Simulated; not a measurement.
# How Ni(100) screens a field

Where does the screening charge of Ni(100) sit?

Method: plane-wave DFT, LDA, built-in PAW.

### 1. The starting structure

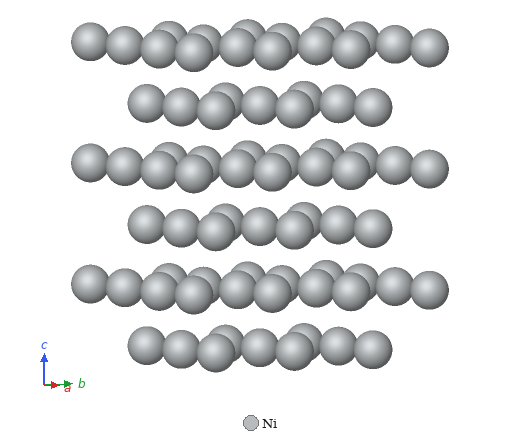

The starting structure, seen from the side, with the c axis up (nickel light grey). 3×3×1 cells are drawn. Some periodic images of atoms are drawn too.

The cell holds 6 atoms: 6 Ni. Cell: a = 2.489 Å, b = 2.489 Å, c = 26.800 Å, α = 90.0°, β = 90.0°, γ = 90.0°. Vacuum lies along c.

### 2. Single point, field 0

A sawtooth potential applies the field, turning back in the middle of the vacuum. With the dipole correction the typed value is the field outside the slab. The induced dipole is small, so the SCF threshold is tight.

input.yaml reads:

```yaml
crystal:
  lattice:
    - [2.4890158698, 0.0, 0.0]
    - [0.0, 2.4890158698, 0.0]
    - [0.0, 0.0, 26.8]
  atoms:
    - { symbol: Ni, position: [0.5, 0.5, 0.3358208955], spin: 0.7 }
    - { symbol: Ni, position: [0.0, 0.0, 0.4014925373], spin: 0.7 }
    - { symbol: Ni, position: [0.5, 0.5, 0.4671641791], spin: 0.7 }
    - { symbol: Ni, position: [0.0, 0.0, 0.5328358209], spin: 0.7 }
    - { symbol: Ni, position: [0.5, 0.5, 0.5985074627], spin: 0.7 }
    - { symbol: Ni, position: [0.0, 0.0, 0.6641791045], spin: 0.7 }
magnetization:
  spin_polarized: true
kpoints:
  mp_grid: { grid: [20, 20, 1] }
hamiltonian:
  xc: lda
scf:
  occupations: { method: fermi_dirac, width: 0.1 }
  convergence: { dr2_threshold: 1.0e-10 }
efield:
  axis: 3
  dipole_correction: true
  ramp_position: 0.97
  ramp_width: 0.06
  amplitude: 0
output:
  forces: true
  write_potential: true
  write_density: true
  volumetric_format: npy
```

Command:

```bash
dft run input.yaml --threads 4 --pin off --max-ram 6144MiB --backend cpu --events-out ev --progress --plain --runs-dir out
```

Numbers of over 12 decimals in the logs are rounded to 6 here.

Output:

```text
Engine: dft, aarch64-unknown-linux-gnu
Pseudopotentials: kind: paw
Pseudopotential: Ni, paw, valence charge 18, recommended cutoff 420 eV (normal), Ni.paw
Functional definition: SPW92
  exchange = slater_x
  correlation = pw_c
Crystal: 6 atoms, lattice volume = 166.031 Å³
Basis set: ecut = 420 eV, 3225 PW (Γ)
Bands: 68, of which v1, the nominal top of the filled ones, is band 54 counted from 1 (53 counted from 0)
Symmetry: 8 space group operations
k-points: 66 of 400
Non-local potential: Ni, projectors of the file, l = 0: 3, l = 1: 2, l = 2: 3, l = 3: 1
PAW form: soft (Blöchl's): semilocal exchange-correlation on the pseudo side does not see the compensation charge
PAW frozen core: Ni, regenerated for the run's functional, and the local potential with it (the file was generated under x = pbe(κ = 0.804, μ = 0.219515), c = pbe(β = 0.066725))
PAW one-centre angular grid: Ni, 590 points (default); XC on 64 Gauss nodes
Initial density: superposition of atomic densities (neutral atoms: chi_scale 0, normalization atom)
Starting moments: Σ|m| = 4.2 μB on 6 of 6 sites
Initial wavefunctions: pseudopotential atomic-orbital guess
Functional: x = slater, c = lda
SCF iter   1: F=—  HF=-34632.756184 eV  |F-HF|=—  |Δ(HF+E_count)|=         —  Δρ=4.62e-2 (↑1.98e-2 ↓4.62e-2)  dr2=6.87e0  dr2_m=1.05e0  M=5.007 μB ∫|m|=5.215 μB  β_m=1.00  ethr=3.10e-3  p=0.000 e·Å  D=2.89e-13 V/Å  ΔV_dip=-0.00 eV  dr2_dipole=4.84e-8  V_vac-E_F(+/−)=7.46/7.46 eV  ⟨swp⟩=10.2  Hψ=44995  notcnv=0  defer=185
Mixer restart at iter 1: flushing history
efield: sawtooth ramp at fractional position 0.9700 (set: `efield.ramp_position`, or a place that a band, a saddle search or an elastic batch's reference lends), width 0.0600; the density the first Hamiltonian is built on has a dipole p = 0.000 e·Å; the dipole correction subtracts the counter field D = 2.89e-13 V/Å, which shifts the + side's vacuum level by -0.00 eV against the − side's; the planar-averaged density in the ramp window peaks in size at 1.5e-5 e/Å³
preconditioner: auto → LDOS  [metal: Δε(μ)=0.004 eV  Ē_g=7.554 eV  σ=0.100 eV  W_gap=0.01  n_scr=32 (ndim 8)  ℏωp=22.3 eV  f_vac=0.553  D(μ)=11.09/eV (n_scr^D=112)]
spin=Collinear: LDOS preconditioning applied to the charge; magnetization (m = ρ↑ − ρ↓) channel mixes plain (no charge-response kernel on spin).
SCF iter   2: F=—  HF=-34632.553372 eV  |F-HF|=—  |Δ(HF+E_count)|=   2.03e-1  Δρ=1.53e-2 (↑1.18e-2 ↓1.53e-2)  dr2=1.02e0  dr2_m=2.64e-2  M=4.654 μB ∫|m|=5.006 μB  β_m=0.29  ethr=3.10e-3  p=-0.001 e·Å  D=-6.58e-4 V/Å  ΔV_dip=0.02 eV  dr2_dipole=1.17e-3  V_vac-E_F(+/−)=6.55/6.53 eV  ⟨swp⟩=2.6  Hψ=15585  notcnv=0  defer=458
density mixer auto → msr1: a metal under ldos (density of states about μ 3.78 of a free-electron gas's, 32 screened modes)
SCF iter   3: F=—  HF=-34634.547068 eV  |F-HF|=—  |Δ(HF+E_count)|=    1.99e0  Δρ=8.87e-3 (↑4.97e-3 ↓8.87e-3)  dr2=2.35e-1  dr2_m=3.06e-2  M=4.534 μB ∫|m|=4.881 μB  β_m=0.45  ethr=9.48e-4  p=-0.000 e·Å  D=-2.73e-4 V/Å  ΔV_dip=0.01 eV  dr2_dipole=1.28e-3  V_vac-E_F(+/−)=6.18/6.17 eV  ⟨swp⟩=2.7  Hψ=15083  notcnv=0  defer=458
SCF iter   4: F=—  HF=-34636.913212 eV  |F-HF|=—  |Δ(HF+E_count)|=    2.37e0  Δρ=1.24e-2 (↑4.56e-3 ↓1.24e-2)  dr2=2.44e-1  dr2_m=4.84e-2  M=4.187 μB ∫|m|=4.567 μB  β_m=0.69  ethr=2.18e-4  p=0.000 e·Å  D=5.43e-5 V/Å  ΔV_dip=-0.00 eV  dr2_dipole=6.89e-4  V_vac-E_F(+/−)=5.66/5.67 eV  ⟨swp⟩=2.8  Hψ=15162  notcnv=0  defer=478
SCF iter   5: F=—  HF=-34637.822717 eV  |F-HF|=—  |Δ(HF+E_count)|=   9.10e-1  Δρ=5.10e-3 (↑2.16e-3 ↓5.10e-3)  dr2=5.64e-2  dr2_m=7.76e-3  M=3.928 μB ∫|m|=4.310 μB  β_m=0.83  ethr=2.18e-4  p=0.000 e·Å  D=1.39e-4 V/Å  ΔV_dip=-0.00 eV  dr2_dipole=6.43e-5  V_vac-E_F(+/−)=5.40/5.40 eV  ⟨swp⟩=2.6  Hψ=16413  notcnv=0  defer=492
SCF iter   6: F=—  HF=-34637.867399 eV  |F-HF|=—  |Δ(HF+E_count)|=   4.47e-2  Δρ=4.61e-3 (↑2.71e-3 ↓4.61e-3)  dr2=5.33e-2  dr2_m=3.01e-3  M=3.869 μB ∫|m|=4.256 μB  β_m=0.76  ethr=5.22e-5  p=0.000 e·Å  D=1.36e-4 V/Å  ΔV_dip=-0.00 eV  dr2_dipole=7.41e-5  V_vac-E_F(+/−)=5.37/5.37 eV  ⟨swp⟩=3.1  Hψ=19929  notcnv=0  defer=504
SCF iter   7: F=—  HF=-34637.863075 eV  |F-HF|=—  |Δ(HF+E_count)|=   4.32e-3  Δρ=2.09e-3 (↑1.12e-3 ↓2.09e-3)  dr2=9.16e-3  dr2_m=6.55e-4  M=3.848 μB ∫|m|=4.236 μB  β_m=0.60  ethr=4.93e-5  p=-0.000 e·Å  D=-1.25e-4 V/Å  ΔV_dip=0.00 eV  dr2_dipole=3.86e-7  V_vac-E_F(+/−)=5.30/5.29 eV  ⟨swp⟩=2.0  Hψ=14257  notcnv=0  defer=490
SCF iter   8: F=—  HF=-34637.858924 eV  |F-HF|=—  |Δ(HF+E_count)|=   4.15e-3  Δρ=5.37e-4 (↑5.13e-4 ↓5.37e-4)  dr2=7.27e-4  dr2_m=1.40e-4  M=3.845 μB ∫|m|=4.234 μB  β_m=0.65  ethr=8.48e-6  p=0.000 e·Å  D=6.39e-6 V/Å  ΔV_dip=-0.00 eV  dr2_dipole=6.96e-7  V_vac-E_F(+/−)=5.26/5.26 eV  ⟨swp⟩=2.6  Hψ=16237  notcnv=0  defer=504
SCF iter   9: F=—  HF=-34637.860245 eV  |F-HF|=—  |Δ(HF+E_count)|=   1.32e-3  Δρ=2.31e-4 (↑1.13e-4 ↓2.31e-4)  dr2=6.25e-5  dr2_m=2.88e-5  M=3.856 μB ∫|m|=4.244 μB  β_m=0.73  ethr=6.73e-7  p=0.000 e·Å  D=1.49e-5 V/Å  ΔV_dip=-0.00 eV  dr2_dipole=5.25e-8  V_vac-E_F(+/−)=5.28/5.28 eV  ⟨swp⟩=2.6  Hψ=14994  notcnv=0  defer=504
[...]
SCF iter  15: F=—  HF=-34637.860247 eV  |F-HF|=—  |Δ(HF+E_count)|=   2.22e-8  Δρ=3.67e-6 (↑1.69e-6 ↓3.67e-6)  dr2=7.99e-8  dr2_m=2.87e-9  M=3.857 μB ∫|m|=4.246 μB  β_m=0.59  ethr=1.28e-10  p=-0.000 e·Å  D=-8.20e-8 V/Å  ΔV_dip=0.00 eV  dr2_dipole=2.58e-8  V_vac-E_F(+/−)=5.27/5.27 eV  ⟨swp⟩=2.0  Hψ=12610  notcnv=0  defer=503
SCF iter  16: F=—  HF=-34637.860247 eV  |F-HF|=—  |Δ(HF+E_count)|=   7.25e-9  Δρ=1.73e-6 (↑7.89e-7 ↓1.73e-6)  dr2=2.48e-8  dr2_m=5.64e-10  M=3.856 μB ∫|m|=4.246 μB  β_m=0.51  ethr=7.40e-11  p=0.000 e·Å  D=4.69e-7 V/Å  ΔV_dip=-0.00 eV  dr2_dipole=7.25e-9  V_vac-E_F(+/−)=5.27/5.27 eV  ⟨swp⟩=1.9  Hψ=11024  notcnv=0  defer=504
SCF iter  17: F=—  HF=-34637.860247 eV  |F-HF|=—  |Δ(HF+E_count)|=  7.20e-10  Δρ=8.09e-7 (↑5.25e-7 ↓8.09e-7)  dr2=5.34e-9  dr2_m=1.33e-10  M=3.857 μB ∫|m|=4.246 μB  β_m=0.51  ethr=2.30e-11  p=0.000 e·Å  D=2.33e-7 V/Å  ΔV_dip=-0.00 eV  dr2_dipole=1.60e-9  V_vac-E_F(+/−)=5.27/5.27 eV  ⟨swp⟩=1.4  Hψ=9687  notcnv=0  defer=504
SCF iter  18: F=—  HF=-34637.860247 eV  |F-HF|=—  |Δ(HF+E_count)|=  5.68e-10  Δρ=3.49e-7 (↑3.49e-7 ↓3.11e-7)  dr2=9.10e-10  dr2_m=6.89e-11  M=3.857 μB ∫|m|=4.246 μB  β_m=0.62  ethr=4.95e-12  p=0.000 e·Å  D=1.60e-7 V/Å  ΔV_dip=-0.00 eV  dr2_dipole=3.12e-10  V_vac-E_F(+/−)=5.27/5.27 eV  ⟨swp⟩=1.6  Hψ=11122  notcnv=0  defer=504
SCF iter  19: F=—  HF=-34637.860247 eV  |F-HF|=—  |Δ(HF+E_count)|=  4.15e-10  Δρ=4.01e-7 (↑1.39e-7 ↓4.01e-7)  dr2=3.86e-10  dr2_m=4.34e-11  M=3.857 μB ∫|m|=4.246 μB  β_m=0.54  ethr=1.00e-12  p=0.000 e·Å  D=6.39e-8 V/Å  ΔV_dip=-0.00 eV  dr2_dipole=7.44e-11  V_vac-E_F(+/−)=5.27/5.27 eV  ⟨swp⟩=2.1  Hψ=11830  notcnv=0  defer=504
SCF iter  20: F=—  HF=-34637.860247 eV  |F-HF|=—  |Δ(HF+E_count)|=  9.46e-11  Δρ=8.30e-8 (↑8.30e-8 ↓4.62e-8)  dr2=3.30e-11  dr2_m=2.26e-12  M=3.857 μB ∫|m|=4.246 μB  β_m=0.52  ethr=1.00e-12  p=0.000 e·Å  D=9.23e-8 V/Å  ΔV_dip=-0.00 eV  dr2_dipole=6.40e-12  V_vac-E_F(+/−)=5.27/5.27 eV  ⟨swp⟩=1.1  Hψ=9161  notcnv=0  defer=504
SCF iter  21: F=—  HF=-34637.860247 eV  |F-HF|=—  |Δ(HF+E_count)|=  1.31e-10  Δρ=1.32e-7 (↑3.65e-8 ↓1.32e-7)  dr2=1.23e-10  dr2_m=4.29e-12  M=3.857 μB ∫|m|=4.246 μB  β_m=0.53  ethr=1.00e-12  p=0.000 e·Å  D=4.18e-8 V/Å  ΔV_dip=-0.00 eV  dr2_dipole=3.35e-11  V_vac-E_F(+/−)=5.27/5.27 eV  ⟨swp⟩=1.0  Hψ=8979  notcnv=0  defer=504
iter 22 did not close the SCF: its close was put off for the exchange–correlation potential of the local minority spin (scf_convergence_deferred on its scf_iter line)
SCF iter  22: F=-34637.860247 eV  HF=-34637.860247 eV  |F-HF|=2.04e-10  |Δ(HF+E_count)|=  5.09e-11  Δρ=7.93e-8 (↑1.36e-8 ↓7.93e-8)  dr2=7.63e-11  dr2_m=1.94e-12  M=3.857 μB ∫|m|=4.246 μB  β_m=0.58  ethr=1.00e-12  p=0.000 e·Å  D=2.18e-8 V/Å  ΔV_dip=-0.00 eV  dr2_dipole=2.64e-11  V_vac-E_F(+/−)=5.27/5.27 eV  ⟨swp⟩=14.5  Hψ=52556  notcnv=0
SCF iter  23: F=-34637.860247 eV  HF=-34637.860247 eV  |F-HF|=2.33e-10  |Δ(HF+E_count)|=   1.84e-9  Δρ=4.20e-8 (↑1.85e-8 ↓4.20e-8)  dr2=8.87e-12  dr2_m=2.62e-13  M=3.857 μB ∫|m|=4.246 μB  ethr=1.00e-12  p=0.000 e·Å  D=1.54e-8 V/Å  ΔV_dip=-0.00 eV  dr2_dipole=1.08e-12  V_vac-E_F(+/−)=5.27/5.27 eV  ⟨swp⟩=5.8  Hψ=41457  notcnv=0
SCF 1 converged in 23 iterations: F = -34637.860247 eV  dr2 = 8.87e-12
  greatest PAW one-centre occupation: 1.002 electrons in one spin orbital (limit 2), on the Ni atom at site 5 (counted from 0), in its partial waves of l = 1
WARN: The output density's exchange-correlation potential varies sharply where the density is thin. Do not read a vacuum level from v_tot or v_xc, or from such a field of the output density. On a cell that repeats whose density bears no net charge and no dipole along the vacuum's axis use v_es (v_loc + v_h of the components); under efield.dipole_correction with no amplitude use v_es + v_field, which holds any externa [...]
SCF converged after 23 iterations
Magnetization: 3.8565 μB (55.9283 up, 52.0717 down)
Absolute magnetization: 4.2496 μB (∫|ρ↑−ρ↓|, with the PAW one-centre terms)
Spin contamination: 0.0358 ħ² per cell (⟨S²⟩ above its minimum at these occupations)
Per-site moments (μB) at R_I (Å): [(0.730353, 1.026719), (0.648653, 1.026719), (0.633274, 1.026719), (0.633274, 1.026719), (0.648653, 1.026719), (0.730353, 1.026719)]
Free energy (F): -34637.860247 eV
Harris-Foulkes:  -34637.860247 eV  (|F-HF|=2.33e-10)
Internal energy: -34637.497981 eV  (E = F + TS)
E sigma→0 (E₀):  -34637.679114 eV
Entropy (-TS):   -0.362266 eV (-60.378 meV/atom)
Fermi energy:    3.821405 eV
Dipole field:    D = 0.000002 V/Å  (p = 0.000001 e·Å, saw-weighted, corrected)
Work function:   Φ+ = 5.2673 eV   Φ− = 5.2674 eV
Levels:          The Fermi level and band energies are counted from a zero that moves with the ramp; work functions are not
--- Per-component energies (eV) ---
  E_band       = -3212.130440
  E_kinetic    = 1693.461953
  E_local      = -303767.757678  (includes V_loc(G=0)·N_el)
  E_nonlocal   = 3839.104424
  E_hartree    = 149418.112549
  E_xc         = -502.523129
  E_vxc        = -650.440588  (∫ρ·V_xc dr)
  E_paw        = -9383.780701  (= ΣΔE_a)
  E_vpaw       = -3162.725728  (= ΣTr[D̂ρ^β])
  E_aug_tail   = 0.002613  (compensation charges beyond the density's cutoff)
  E_efield     = 0.000000  (sawtooth field / dipole correction)
  E_vefield    = 0.000000  (∫n·V_field dr)
  E_ewald      = 124063.277265
  E_core_change = 2.604723  (= ΣΔE_core)
  E_smearing   = -0.362266  (= −TS)
  E_closure    = 0.000000  (closes the sum)
  Σ components = -34637.860247   (vs F -34637.860247, Δ=0.00e0)
--- Forces (eV/Å), atoms counted from 1 ---
  atom   1  Ni     0.00000000     0.00000000     0.97712058
  atom   2  Ni     0.00000000     0.00000000    -0.35507461
  atom   3  Ni     0.00000000     0.00000000     0.02190472
  atom   4  Ni    -0.00000000     0.00000000    -0.02190478
  atom   5  Ni    -0.00000000     0.00000000     0.35507467
  atom   6  Ni     0.00000000     0.00000000    -0.97712077
  max |Σ_I F_I| component: 1.99e-7 eV/Å
--- Band table (eV; the first three rows and the last of 132) ---
  k-point 0 ↑: bands = [... 50 lower, 2.9540, 3.0542, 3.1449, 3.1738, 3.1738, 3.2719, 3.3192, 3.3896, ... 10 higher]
  k-point 1 ↑: bands = [... 50 lower, 2.9867, 3.0641, 3.0679, 3.1822, 3.2252, 3.2477, 3.3073, 3.3893, ... 10 higher]
  k-point 2 ↑: bands = [... 50 lower, 2.9044, 2.9424, 2.9776, 3.0172, 3.2094, 3.2107, 3.3167, 3.3969, ... 10 higher]
  k-point 65 ↓: bands = [... 50 lower, 4.1866, 4.1866, 4.4836, 4.4836, 6.9248, 6.9248, 8.4672, 8.4672, ... 10 higher]
```

Run time: 3.8 min. Hardware: 4 threads of Arm Neoverse N1, shared host; peak memory 1.2 GiB; 15 min of CPU time.

In the SCF lines HF is the Harris–Foulkes energy and dr2 the Hartree energy of the density residual, in eV; the loop may stop once dr2 is under the threshold and the program's other checks hold. Hψ counts applications of the Hamiltonian.

Numbers from this step:

- energy at zero smearing: -34637.6791 eV
- total moment: 3.857 μB
- site moments: 0.7304, 0.6487, 0.6333, 0.6333, 0.6487, 0.7304 μB
- work function, upper face: 5.267 eV
- dipole along the normal: 1.43e-6 e·Å

Running mean over 1.76 Å of the planar mean; the ramp of the sawtooth is left out. Table of electron's electrostatic potential energy less the Fermi level by z:

| z (Å) | electron's electrostatic potential energy less the Fermi level (eV) |
| --- | --- |
| 4 | 5.27 |
| 6 | 5.23 |
| 8 | -1.40 |
| 10 | -10.0 |
| 12 | -10.1 |
| 14 | -10.1 |
| 16 | -10.1 |
| 18 | -9.12 |
| 20 | 4.97 |
| 22 | 5.27 |

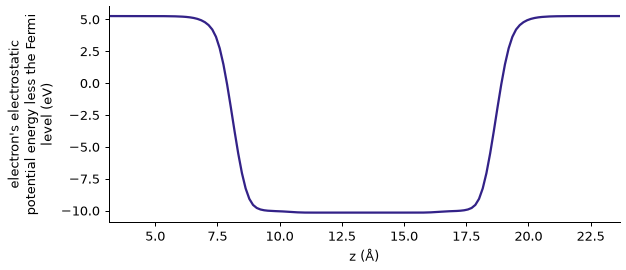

Electron's electrostatic potential energy less the Fermi level, plotted against z.

Site moment by atom:

| atom | site moment (μB) |
| --- | --- |
| Ni1 | 0.730 |
| Ni2 | 0.649 |
| Ni3 | 0.633 |
| Ni4 | 0.633 |
| Ni5 | 0.649 |
| Ni6 | 0.730 |

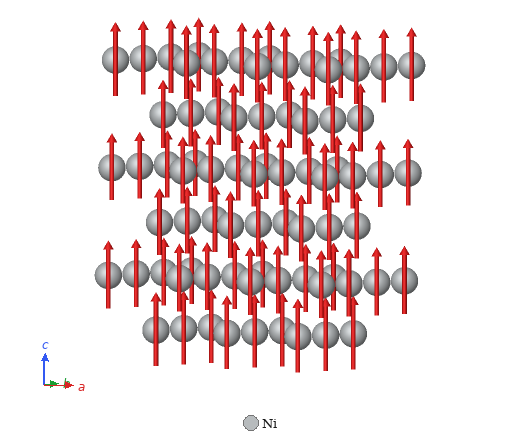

Site moment as arrows, the longest 0.730 μB. Up and down stand for the sign. Arrows give size and sign along the axis of quantisation, drawn up and down the page. 3×3×1 cells are drawn. Some periodic images of atoms are drawn too.

Force by atom:

| atom | x (eV/Å) | y (eV/Å) | z (eV/Å) | size |
| --- | --- | --- | --- | --- |
| Ni1 | 0.000 | 0.000 | 0.977 | 0.977 |
| Ni2 | 0.000 | 0.000 | -0.355 | 0.355 |
| Ni3 | 0.000 | 0.000 | 0.022 | 0.022 |
| Ni4 | 0.000 | 0.000 | -0.022 | 0.022 |
| Ni5 | 0.000 | 0.000 | 0.355 | 0.355 |
| Ni6 | 0.000 | 0.000 | -0.977 | 0.977 |

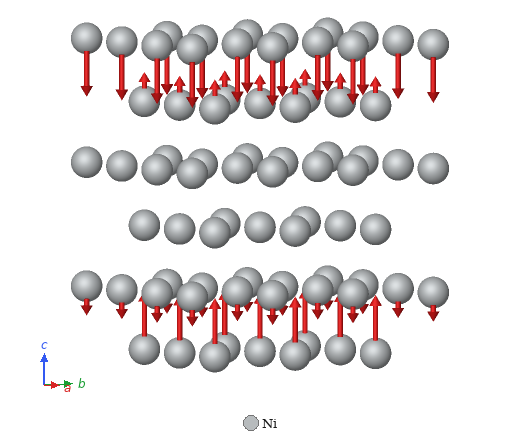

Force as arrows, the longest 0.977 eV/Å. 3×3×1 cells are drawn. Some periodic images of atoms are drawn too.

The work function of the upper face is 5.27 eV.

### 3. Atoms held, field 0.05 V/Å

input.yaml: that of step 2 with these lines changed.

```diff
@@ -26,3 +26,3 @@
   ramp_width: 0.06
-  amplitude: 0
+  amplitude: 0.05
 output:
```

Output:

```text
[...]
Crystal: 6 atoms, lattice volume = 166.031 Å³
Basis set: ecut = 420 eV, 3225 PW (Γ)
Bands: 68, of which v1, the nominal top of the filled ones, is band 54 counted from 1 (53 counted from 0)
Symmetry: 8 space group operations
k-points: 66 of 400
[...]
Starting moments: Σ|m| = 4.2 μB on 6 of 6 sites
[...]
k-point 1 ↑: bands = [... 50 lower, 2.9866, 3.0640, 3.0678, 3.1820, 3.2251, 3.2476, 3.3072, 3.3892, ... 10 higher]
  k-point 2 ↑: bands = [... 50 lower, 2.9043, 2.9422, 2.9775, 3.0171, 3.2093, 3.2106, 3.3166, 3.3967, ... 10 higher]
  k-point 65 ↓: bands = [... 50 lower, 4.1864, 4.1866, 4.4833, 4.4837, 6.9246, 6.9246, 8.4671, 8.4671, ... 10 higher]
[key lines of the parts left out:]
SCF converged after 23 iterations
Magnetization: 3.8565 μB (55.9283 up, 52.0717 down)
Free energy (F): -34637.860758 eV
Fermi energy:    3.821269 eV
Dipole field:    D = 0.022253 V/Å  (p = 0.020418 e·Å, saw-weighted, corrected)
```

It took 3.9 min on 4 threads; peak memory 1.2 GiB.

The dipole is 0.0204 e·Å.

### 4. Atoms held, field -0.05 V/Å

input.yaml: that of step 3 with these lines changed.

```diff
@@ -26,3 +26,3 @@
   ramp_width: 0.06
-  amplitude: 0.05
+  amplitude: -0.05
 output:
```

Output:

```text
[...]
Crystal: 6 atoms, lattice volume = 166.031 Å³
Basis set: ecut = 420 eV, 3225 PW (Γ)
Bands: 68, of which v1, the nominal top of the filled ones, is band 54 counted from 1 (53 counted from 0)
Symmetry: 8 space group operations
k-points: 66 of 400
[...]
Starting moments: Σ|m| = 4.2 μB on 6 of 6 sites
[...]
k-point 1 ↑: bands = [... 50 lower, 2.9866, 3.0640, 3.0678, 3.1820, 3.2251, 3.2476, 3.3072, 3.3892, ... 10 higher]
  k-point 2 ↑: bands = [... 50 lower, 2.9043, 2.9422, 2.9775, 3.0171, 3.2093, 3.2106, 3.3166, 3.3967, ... 10 higher]
  k-point 65 ↓: bands = [... 50 lower, 4.1864, 4.1866, 4.4833, 4.4837, 6.9246, 6.9246, 8.4671, 8.4671, ... 10 higher]
[key lines of the parts left out:]
SCF converged after 31 iterations
Magnetization: 3.8565 μB (55.9283 up, 52.0717 down)
Free energy (F): -34637.860758 eV
Fermi energy:    3.821268 eV
Dipole field:    D = -0.022249 V/Å  (p = -0.020414 e·Å, saw-weighted, corrected)
```

Wall time 4.9 min (4 threads); peak memory 1.2 GiB; 19 min of CPU time.

The dipole is -0.0204 e·Å.

### 5. Atoms held, field 0.1 V/Å

input.yaml: that of step 4 with these lines changed.

```diff
@@ -26,3 +26,3 @@
   ramp_width: 0.06
-  amplitude: -0.05
+  amplitude: 0.1
 output:
```

Output:

```text
[...]
Crystal: 6 atoms, lattice volume = 166.031 Å³
Basis set: ecut = 420 eV, 3225 PW (Γ)
Bands: 68, of which v1, the nominal top of the filled ones, is band 54 counted from 1 (53 counted from 0)
Symmetry: 8 space group operations
k-points: 66 of 400
[...]
Starting moments: Σ|m| = 4.2 μB on 6 of 6 sites
[...]
k-point 1 ↑: bands = [... 50 lower, 2.9861, 3.0635, 3.0674, 3.1816, 3.2246, 3.2472, 3.3068, 3.3887, ... 10 higher]
  k-point 2 ↑: bands = [... 50 lower, 2.9038, 2.9419, 2.9771, 3.0167, 3.2087, 3.2103, 3.3162, 3.3963, ... 10 higher]
  k-point 65 ↓: bands = [... 50 lower, 4.1860, 4.1862, 4.4827, 4.4834, 6.9242, 6.9242, 8.4667, 8.4667, ... 10 higher]
[key lines of the parts left out:]
SCF converged after 24 iterations
Magnetization: 3.8565 μB (55.9283 up, 52.0717 down)
Free energy (F): -34637.862289 eV
Fermi energy:    3.820859 eV
Dipole field:    D = 0.044501 V/Å  (p = 0.040832 e·Å, saw-weighted, corrected)
```

Wall time 3.8 min (4 threads); peak memory 1.2 GiB.

The dipole is 0.0408 e·Å.

[end of part 1 of 2]

[Logs are printed without paths, hosts, clocks, repeated set-up lines and the standing remarks that a program may print on its own settings, such as how far it seeks lower states.]

[Hosts, paths, dates, database ids (printed as entryN), source tags and the programs' standing remarks are cut or masked in the printed files.]

[Maps of the electrostatic potential energy from the program leave out the sawtooth potential of an applied field or a dipole correction, so their vacuum need not be flat; planar profiles and work functions include it.]
